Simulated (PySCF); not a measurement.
## CH6P2Si: NMR shielding calculation

- system: CH6P2Si
- method: GIAO PBE0/MINI NMR shielding, non-relativistic, IEF-PCM chloroform (PySCF 2.14.0)

The geometry comes from this level: GFN2-xTB. It belongs to a series of runs on one base structure; here: solvent chloroform; PBE0/MINI; conv 1e-11. Figures and captions count atoms from 1; the log counts them from 0 in places.

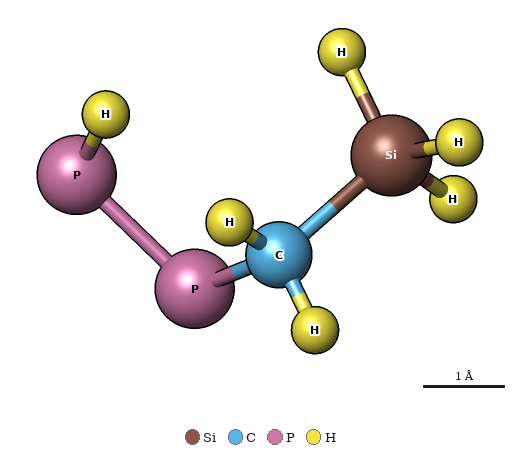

*The structure (ball-and-stick view, seen at an oblique angle).*

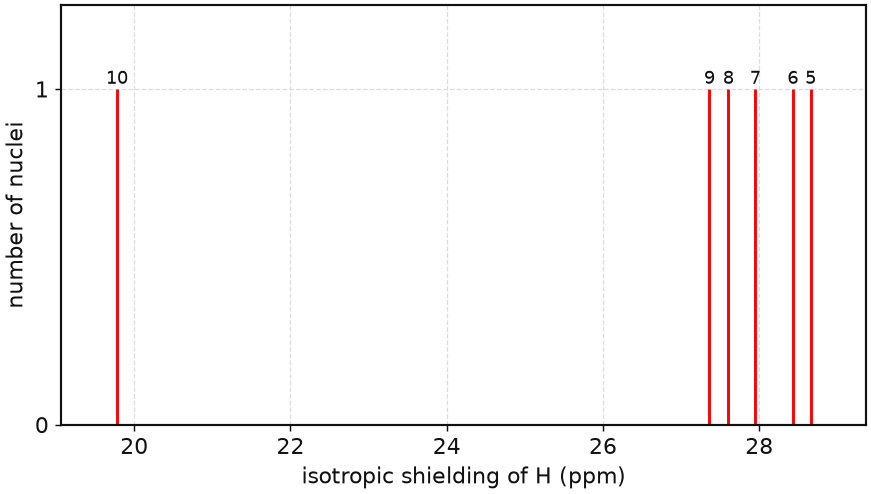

*Isotropic shieldings of the hydrogen nuclei in this fixed geometry, labelled by atom number; shielding grows to the right, so chemical shift grows to the left.*

The least shielded is H10 (19.8 ppm), the most shielded H5 (28.7 ppm).

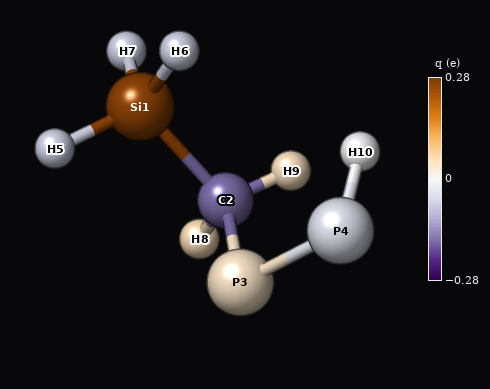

*Hirshfeld charges, as the colour of each atom (ball-and-stick view, seen at a tilt; atoms are numbered from 1 in the order of the input).*

By element: Si +0.26, C −0.17, P −0.04 to +0.04 and H −0.06 to +0.05 e.

These pictures come from the run below.

Input:
```
{"job": {"kind": "nmr", "xc": "PBE0", "basis": "MINI", "solvent": "chloroform", "pop": true, "scf": {"conv": 1e-11}}, "charge": 0, "multiplicity": 1}
Si    -1.281075     0.506409     0.258260
C     -0.033598    -0.768853    -0.432293
P      1.268390    -1.188050     0.819332
P      2.748070     0.182585     0.582981
H     -1.823885     0.009017     1.521177
H     -0.578836     1.775413     0.468227
H     -2.333212     0.667367    -0.746988
H     -0.561153    -1.694956    -0.663271
H      0.415683    -0.401009    -1.355243
H      2.188499     0.916731    -0.474709
```

The first line tells a small driver script what to run in PySCF; the rest is the geometry in Å.

Command:
```bash
OMP_NUM_THREADS=1 python <driver script> task.json out
```

The program's output:
```
final grid: 79224 points
cycle   1  E = -1007.8961751989  dE = -2.756e-01  |g| = 1.787e-01  |ddm| = 4.594e+00
cycle   2  E = -1007.8982411646  dE = -2.066e-03  |g| = 1.815e-01  |ddm| = 7.499e-01
cycle   3  E = -1007.9098834980  dE = -1.164e-02  |g| = 1.837e-02  |ddm| = 3.635e-01
cycle   4  E = -1007.9100066511  dE = -1.232e-04  |g| = 4.292e-03  |ddm| = 4.716e-02
cycle   5  E = -1007.9100130304  dE = -6.379e-06  |g| = 2.926e-03  |ddm| = 2.017e-02
cycle   6  E = -1007.9100183211  dE = -5.291e-06  |g| = 9.178e-05  |ddm| = 8.085e-03
cycle   7  E = -1007.9100183268  dE = -5.711e-09  |g| = 1.064e-05  |ddm| = 3.971e-04
cycle   8  E = -1007.9100183269  dE = -8.913e-11  |g| = 2.607e-06  |ddm| = 4.448e-05
cycle   9  E = -1007.9100183269  dE = -1.364e-12  |g| = 5.603e-07  |ddm| = 1.009e-05
converged SCF energy = -1007.9100183269

GIAO shielding tensors (ppm)
atom      isotropic    diamagn.    paramagn.     s11        s22        s33       span
  0 Si     709.648     875.050    -165.402    666.218    694.354    768.372    102.154
  1 C      197.670     237.717     -40.047    182.044    190.613    220.353     38.309
  2 P      -16.576     961.948    -978.524   -921.545    114.880    756.936   1678.481
  3 P       98.328     964.279    -865.950   -699.987    249.636    745.336   1445.323
  4 H       28.658      28.287       0.371     24.555     26.656     34.763     10.207
  5 H       28.430      27.825       0.605     24.196     27.385     33.708      9.512
  6 H       27.950      28.539      -0.589     23.306     25.497     35.047     11.741
  7 H       27.605      27.532       0.073     22.322     25.424     35.069     12.747
  8 H       27.363      26.166       1.197     22.331     25.102     34.655     12.324
  9 H       19.779      28.156      -8.377     13.277     21.937     24.124     10.847
```

Key numbers:

| quantity | value |
| --- | --- |
| outcome | converged |
| total energy | −1007.910018 hartree |
| HOMO | −8.58 eV |
| LUMO | −3.68 eV |
| dipole moment | 2.38 D |
| isotropic shielding, Si | 709.6 ppm |
| isotropic shielding, C | 197.7 ppm |
| isotropic shielding, P | −16.6 to 98.3 ppm |
| isotropic shielding, H | 19.8 to 28.7 ppm |
| hardware | 1 CPU thread, shared host |
| wall time | 2.9 s |
| peak memory | 0.4 GiB |

Remarks:

Settings chosen away from the usual ones: solvent chloroform; PBE0/MINI; conv 1e-11.

Hardware: one thread of Arm Neoverse V2. The machine was shared with other jobs.
